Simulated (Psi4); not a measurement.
# GeSiH4F (SMILES F[SiH][GeH3]): a chain of runs

Wanted: a geometry optimisation (doublet GeSiH4F, UCAM-B3LYP/def2-SVPD), then a single-point energy (singlet GeSiH4F+, CAM-B3LYP/def2-SVPD), then a structure relaxation (singlet GeSiH4F+, CAM-B3LYP/def2-SVPD), then the energy (singlet GeSiH4F−, CAM-B3LYP/def2-SVPD), then a structure relaxation (singlet GeSiH4F−, CAM-B3LYP/def2-SVPD) of FGeH4Si. 

The calculation is run with Psi4 1.11.

## Step 1: The structure to begin with

The species is GeSiH4F (7 atoms), meant as a doublet with charge 0. As SMILES, `F[SiH][GeH3]`. The coordinates come from a PBE0-D4/def2-TZVP relaxation. The run starts from this shape.

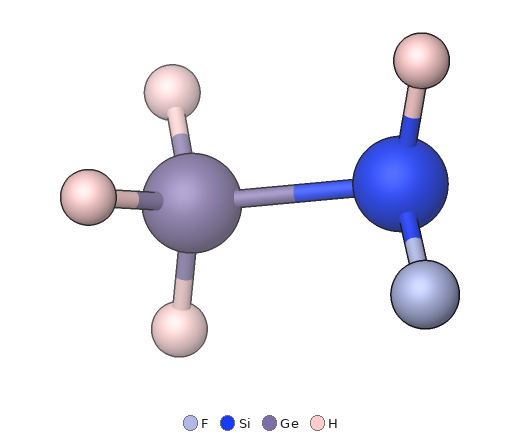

The structure, seen from a chosen angle (fluorine light blue, silicon blue, germanium purple, hydrogen pink).

## Step 2: A structure relaxation at UCAM-B3LYP/def2-SVPD (density fitting) (run 1)

Contents of job.py:

```python
import psi4

psi4.set_memory('1600 MB')
psi4.set_num_threads(1)
psi4.core.set_output_file('run.log', False)

molecule = psi4.geometry("""
0 2
F     -1.56507118    -3.39697168     2.66356897
Si    -1.66371488    -2.15523265    -0.11224973
Ge     0.63079058     1.72607584    -0.15420165
H     -0.61491688    -4.07935179    -1.89293866
H      0.54745366     2.76882672    -2.86482480
H     -0.62549935     3.63715587     1.63102262
H      3.40660928     1.37099630     0.64326277
units bohr
symmetry c1
""")

options = {'reference': 'uks'}
psi4.set_options(options)

e_tot, wfn = psi4.optimize('cam-b3lyp/def2-SVPD', return_wfn=True)
print(f'cam-b3lyp/def2-SVPD energy: {e_tot:.10f} Eh')
print(molecule.to_string(dtype='xyz', units='Angstrom'))
```

Command:

```
$ python job.py
```

run.log:

```text
[...]
  Running in c1 symmetry.
[...]
  Nuclear repulsion =  243.402995433654837
[...]
  Multiplicity = 2
[...]
  Nalpha       = 30
  Nbeta        = 29
[...]
    Number of basis functions: 117
[...]
   @DF-UKS iter   1: -2466.88924471243081   -2.15118e+00   2.11455e-02 DIIS/ADIIS
[...]
   @DF-UKS iter   7: -2468.41979792075381   -1.45519e-11   9.97186e-09 DIIS
[...]
   @S^2 Observed:                7.527551979E-01
[...]
    Orbital Energies [Eh]
    ---------------------
    Alpha Occupied:
       1A   -398.782643     2A    -66.248553     3A    -49.843550
       4A    -44.379797     5A    -44.379343     6A    -44.379270
       7A    -24.764412     8A     -6.300358     9A     -5.410332
      10A     -4.476181    11A     -4.475035    12A     -4.474836
      13A     -3.775304    14A     -3.773520    15A     -3.769615
      16A     -1.299010    17A     -1.298842    18A     -1.298486
      19A     -1.296228    20A     -1.296086    21A     -1.242812
      22A     -0.668394    23A     -0.608809    24A     -0.524108
      25A     -0.516279    26A     -0.496730    27A     -0.421202
      28A     -0.416904    29A     -0.373797    30A     -0.278368
    Alpha Virtual:
[...]
  @DF-UKS Final Energy: -2468.41979792075381
   => Energetics <=
    Nuclear Repulsion Energy =            242.0727717958423284
    One-Electron Energy =               -3919.1891416131202277
    Two-Electron Energy =                1295.1295880478517120
    DFT Exchange-Correlation Energy =     -86.4330161513281467
    Empirical Dispersion Energy =           0.0000000000000000
    VV10 Nonlocal Energy =                  0.0000000000000000
    Total Energy =                      -2468.4197979207538083
[...]
 Multipole Moments:
 ------------------------------------------------------------------------------------
     Multipole            Electronic (a.u.)      Nuclear  (a.u.)        Total (a.u.)
 ------------------------------------------------------------------------------------
 L = 1.  Multiply by 2.5417464519 to convert [e a0] to [Debye]
 Dipole X            :          1.8321800           -1.7732366            0.0589434
 Dipole Y            :          5.2626967           -4.9205028            0.3421939
 Dipole Z            :          0.3271777           -0.8605434           -0.5333656
 Magnitude           :                                                    0.6364353
[...]
  -Total Gradient:
     Atom            X                  Y                   Z
    ------   -----------------  -----------------  -----------------
       1       -0.000015989409     0.000004322898    -0.000072379121
       2       -0.000000404263     0.000004207065    -0.000049155933
       3        0.000010775785     0.000033595958    -0.000004370903
       4       -0.000000234715     0.000025037177    -0.000062840332
       5        0.000010227819     0.000021771248    -0.000019057281
       6        0.000000886836     0.000007054748    -0.000017299735
       7       -0.000005451063    -0.000008601594    -0.000004052348
[...]
    Final optimized geometry and variables:
    Molecular point group: c1
    Full point group: C1
    Geometry (in Bohr), charge = 0, multiplicity = 2:
    F           -1.296615670921    -3.456598529543     2.446783272252
    SI          -1.466913799743    -2.207944258820    -0.410467055139
    GE           0.839968246255     1.677300942018    -0.425531593527
    H           -0.413545360414    -4.165330843833    -2.155133823654
    H            0.794984639390     2.743556070293    -3.121556771099
    H           -0.421306815172     3.572344515204     1.361839733156
    H            3.593981307740     1.275903657513     0.396807818276
[...]
```

The script printed:

```text
Some dependencies such as QCElemental have not yet finished migration to pydantic v2. If issues are encountered please downgrade pydantic or upgrade QCElemental as appropriate
	Previous geometry is closer to target in internal coordinates, so using that one.

	Best geometry has RMS(Delta(q)) = 1.44e-06

	Previous geometry is closer to target in internal coordinates, so using that one.

	Best geometry has RMS(Delta(q)) = 1.80e-06

Optimizer: Optimization complete!
cam-b3lyp/def2-SVPD energy: -2468.4197979208 Eh
7
0 2 FGeH4Si
F                    -0.686139464049    -1.829153168270     1.294781947124
Si                   -0.776257352841    -1.168393784197    -0.217209811310
Ge                    0.444492053604     0.887589433951    -0.225181621715
H                    -0.218838780310    -2.204198157457    -1.140447705422
H                     0.420687753998     1.451827348594    -1.651856705078
H                    -0.222945965289     1.890403306108     0.720654551371
H                     1.901853003630     0.675179138566     0.209981654447
```

It took 71 s on 1 thread of Intel Xeon 6975P-C (Granite Rapids), shared host; peak memory 0.9 GiB.

Step by step:

```csv
step,energy from the first frame kept (eV),largest force (eV/Å)
0,0.0000,1.3536
1,-0.0250,0.4456
2,-0.0285,0.0462
3,-0.0287,0.0108
4,-0.0288,0.0070
5,-0.0288,0.0045
6,-0.0288,0.0038
```

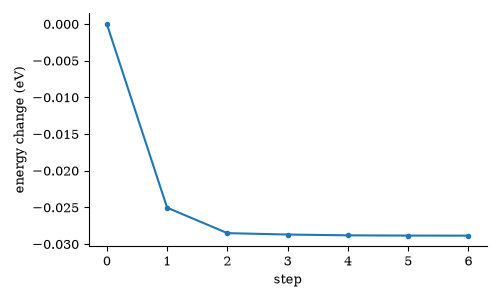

Energy along the run.

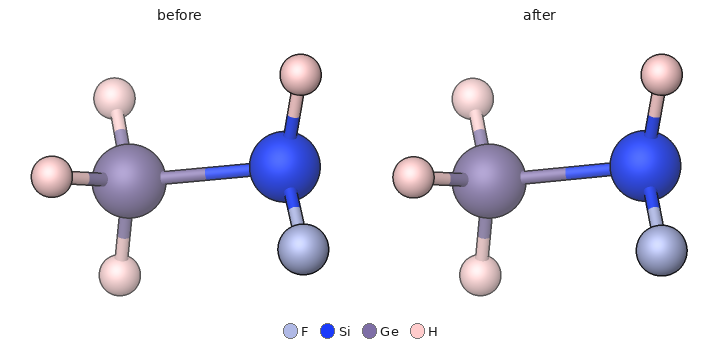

Before and after, at one scale.

After the run. Bond lengths: F1–Si2 1.653 Å, Si2–Ge3 2.391 Å, Si2–H4 1.495 Å, Ge3–H5 1.534 Å, Ge3–H6 1.532 Å, Ge3–H7 1.536 Å. Angles: F1–Si2–Ge3 108.6°, F1–Si2–H4 105.5°, Ge3–Si2–H4 113.8°, Si2–Ge3–H5 108.1°, Si2–Ge3–H6 109.8°, Si2–Ge3–H7 111.4°, H5–Ge3–H6 109.1°, H5–Ge3–H7 109.2°, H6–Ge3–H7 109.2°.

## Step 3: The singlet cation: the energy at CAM-B3LYP/def2-SVPD (density fitting) (run 2)

Contents of fgeh4si.in:

```
memory 1600 MB

molecule mol {
  1 1
  F
  Si 1 1.652526
  Ge 2 2.391101 1 108.60352
  H 2 1.495317 1 105.5221 3 122.34843
  H 3 1.534383 2 108.14186 4 59.6703
  H 3 1.531572 5 109.06699 2 -119.34583
  H 3 1.535704 6 109.2156 5 119.28599
  symmetry c1
}

set {
  basis def2-SVPD
}

energy('cam-b3lyp')
```

Command:

```
$ psi4 fgeh4si.in fgeh4si.out -n 1
```

fgeh4si.out:

```text
[...]
  Running in c1 symmetry.
[...]
  Nuclear repulsion =  242.072744942551282
[...]
  Multiplicity = 1
[...]
  Nalpha       = 29
  Nbeta        = 29
[...]
    Number of basis functions: 117
[...]
   @DF-RKS iter   1: -2466.55902077712744   -1.85686e+00   2.11009e-02 ADIIS/DIIS
[...]
   @DF-RKS iter  10: -2468.10566723109969   -1.93415e-07   6.30577e-07 DIIS
[...]
    Orbital Energies [Eh]
    ---------------------
    Doubly Occupied:
       1A   -398.993729     2A    -66.542916     3A    -50.054445
       4A    -44.591641     5A    -44.589788     6A    -44.589654
       7A    -25.001728     8A     -6.511029     9A     -5.699469
      10A     -4.690029    11A     -4.684051    12A     -4.683615
      13A     -4.066960    14A     -4.061245    15A     -4.056440
      16A     -1.511784    17A     -1.509956    18A     -1.509407
      19A     -1.504756    20A     -1.504616    21A     -1.471750
      22A     -0.886081    23A     -0.823111    24A     -0.750071
      25A     -0.736758    26A     -0.721129    27A     -0.613348
      28A     -0.602737    29A     -0.592364
[...]
  @DF-RKS Final Energy: -2468.10566723109969
   => Energetics <=
    Nuclear Repulsion Energy =            242.0727449425512816
    One-Electron Energy =               -3905.7314901200948043
    Two-Electron Energy =                1281.7979495383744961
    DFT Exchange-Correlation Energy =     -86.2448715919304476
    Empirical Dispersion Energy =           0.0000000000000000
    VV10 Nonlocal Energy =                  0.0000000000000000
    Total Energy =                      -2468.1056672310992326
[...]
 Multipole Moments:
 ------------------------------------------------------------------------------------
     Multipole            Electronic (a.u.)      Nuclear  (a.u.)        Total (a.u.)
 ------------------------------------------------------------------------------------
 L = 1.  Multiply by 2.5417464519 to convert [e a0] to [Debye]
 Dipole X            :         -1.2761998            1.1845999           -0.0915999
 Dipole Y            :         -3.7390105            5.0516609            1.3126504
 Dipole Z            :          1.7663623           -1.0833936            0.6829687
 Magnitude           :                                                    1.4825275
[...]
```

Wall time 6.9 s (1 thread of Intel Xeon 6975P-C (Granite Rapids), shared host); peak memory 0.81 GiB.

## Step 4: The singlet cation: a geometry optimisation at CAM-B3LYP/def2-SVPD (density fitting) (run 3)

Contents of fgeh4si.xyz:

```xyz
7
FGeH4Si
F     -0.800151    -1.801678     1.436944
Si    -0.890269    -1.140919    -0.075048
Ge     0.330480     0.915065    -0.083020
H     -0.332851    -2.176723    -0.998286
H      0.306676     1.479302    -1.509695
H     -0.336958     1.917878     0.862816
H      1.787841     0.702654     0.352144
```

Contents of calc.py:

```python
import psi4

psi4.set_memory('1600 MB')
psi4.set_num_threads(1)
psi4.set_output_file('run.log', False)

with open('fgeh4si.xyz') as f:
    atoms = ''.join(f.readlines()[2:])
molecule = psi4.geometry('1 1\n' + atoms + 'symmetry c1')

psi4.set_options(dict(basis='def2-SVPD', geom_maxiter=50))

E = psi4.optimize("cam-b3lyp", molecule=molecule)
print(f'cam-b3lyp energy: {E:.10f} Eh')
print(molecule.to_string(dtype='xyz', units='Angstrom'))
for k, v in sorted(psi4.core.scalar_variables().items()):
    print(f'{k:45s} {v:18.10f}')
```

Command:

```
$ python calc.py
```

run.log, shortened:

```text
[...]
  Running in c1 symmetry.
[...]
  Nuclear repulsion =  242.072752704680511
[...]
  Multiplicity = 1
[...]
  Nalpha       = 29
  Nbeta        = 29
[...]
    Number of basis functions: 117
[...]
WARNING  [psi4.optking.history:307] 	Skipping Hessian update for step 1.
[...]
   @DF-RKS iter   0: -2468.14063170051713   -2.46814e+03   1.52224e-04
[...]
   @DF-RKS iter   8: -2468.14113127945666   -1.04592e-11   6.47569e-09 DIIS
[...]
  @DF-RKS Final Energy: -2468.14113127945666
   => Energetics <=
    Nuclear Repulsion Energy =            239.9667596454771683
    One-Electron Energy =               -3901.5887649394858272
    Two-Electron Energy =                1279.7542858642420924
    DFT Exchange-Correlation Energy =     -86.2734118496895519
    Empirical Dispersion Energy =           0.0000000000000000
    VV10 Nonlocal Energy =                  0.0000000000000000
    Total Energy =                      -2468.1411312794566584
[...]
 Multipole Moments:
 ------------------------------------------------------------------------------------
     Multipole            Electronic (a.u.)      Nuclear  (a.u.)        Total (a.u.)
 ------------------------------------------------------------------------------------
 L = 1.  Multiply by 2.5417464519 to convert [e a0] to [Debye]
 Dipole X            :          1.9723100           -2.0524643           -0.0801544
 Dipole Y            :          5.2666437           -5.9667949           -0.7001512
 Dipole Z            :         -0.0979286           -0.7626800           -0.8606086
 Magnitude           :                                                    1.1123325
[...]
  -Total Gradient:
     Atom            X                  Y                   Z
    ------   -----------------  -----------------  -----------------
       1       -0.000032790678    -0.000060159800    -0.000032178199
       2        0.000013099532    -0.000072918231    -0.000083284165
       3        0.000048107848     0.000060724236     0.000010484573
       4        0.000019217051    -0.000005720955    -0.000070519714
       5       -0.000024129131     0.000021190291     0.000001283008
       6       -0.000010147724    -0.000013450922    -0.000016845707
       7       -0.000011083916    -0.000029270673    -0.000000271630
[...]
    Final optimized geometry and variables:
    Molecular point group: c1
    Full point group: C1
    Geometry (in Angstrom), charge = 1, multiplicity = 1:
[...]
```

The script printed:

```text
Optimizer: Optimization complete!
cam-b3lyp energy: -2468.1411312795 Eh
7
1 1 FGeH4Si
F                    -0.988725440063    -1.841082992986     1.243591436675
Si                   -0.469001172441    -1.313325180498    -0.166991381513
Ge                    0.417906205381     0.952053402283    -0.230949978537
H                    -0.634970136568    -2.395639323290    -1.166576117711
H                     0.248318082978     1.347532102097    -1.690398388801
H                    -0.464678413682     1.671024717428     0.777644117528
H                     1.856759927530     0.710181222914     0.211693255930

CURRENT ENERGY                                  -2468.1411312795
CURRENT REFERENCE ENERGY                        -2468.1411312795
DD SOLVATION ENERGY                                 0.0000000000
DFT FUNCTIONAL TOTAL ENERGY                     -2468.1411312795
DFT TOTAL ENERGY                                -2468.1411312795
DFT VV10 ENERGY                                     0.0000000000
DFT XC ENERGY                                     -86.2734118497
GRID ELECTRONS ALPHA                               28.9999879571
GRID ELECTRONS BETA                                28.9999879571
GRID ELECTRONS TOTAL                               57.9999759141
NUCLEAR REPULSION ENERGY                          239.9667596455
ONE-ELECTRON ENERGY                             -3901.5887649395
OPTIMIZATION ITERATIONS                            11.0000000000
PCM POLARIZATION ENERGY                             0.0000000000
PE ENERGY                                           0.0000000000
SCF ITERATION ENERGY                            -2468.1411312795
SCF ITERATIONS                                      8.0000000000
SCF TOTAL ENERGY                                -2468.1411312795
TWO-ELECTRON ENERGY                              1279.7542858642
XC GRID RADIAL POINTS                              75.0000000000
XC GRID SPHERICAL POINTS                          302.0000000000
XC GRID TOTAL POINTS                           152874.0000000000
```

Run time: 79 s. Hardware: 1 thread of Intel Xeon 6975P-C (Granite Rapids), shared host; peak memory 0.89 GiB.

Step by step:

```csv
step,energy from the first frame kept (eV),largest force (eV/Å)
0,0.0000,3.3395
1,-0.6644,1.7333
2,-0.8965,0.5731
3,-0.9389,0.2093
4,-0.9566,0.1449
5,-0.9634,0.0661
6,-0.9646,0.0294
7,-0.9649,0.0126
8,-0.9650,0.0206
9,-0.9650,0.0173
10,-0.9650,0.0057
```

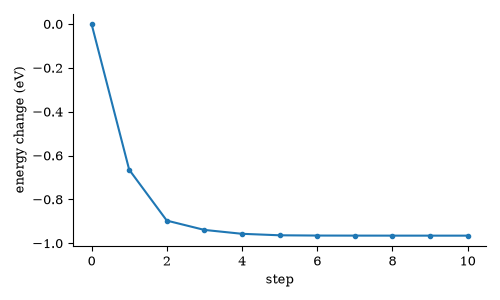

Energy along the run.

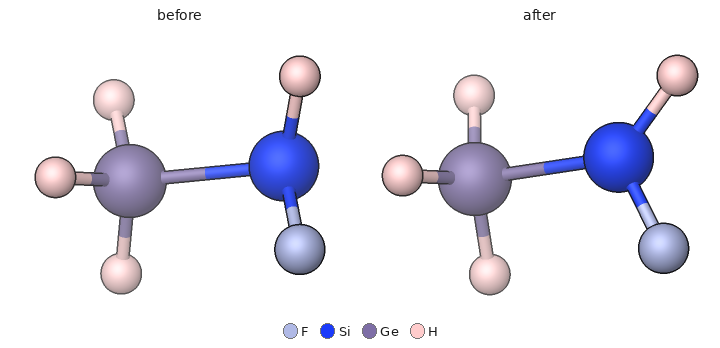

Before and after, at one scale.

After the run. Bond lengths: F1–Si2 1.593 Å, Si2–Ge3 2.434 Å, Si2–H4 1.483 Å, Ge3–H5 1.522 Å, Ge3–H6 1.521 Å, Ge3–H7 1.525 Å. Angles: F1–Si2–Ge3 116.8°, F1–Si2–H4 108.6°, Ge3–Si2–H4 134.6°, Si2–Ge3–H5 103.1°, Si2–Ge3–H6 102.2°, Si2–Ge3–H7 100.9°, H5–Ge3–H6 116.6°, H5–Ge3–H7 115.1°, H6–Ge3–H7 115.5°.

(Continued in part 2 of 2.)
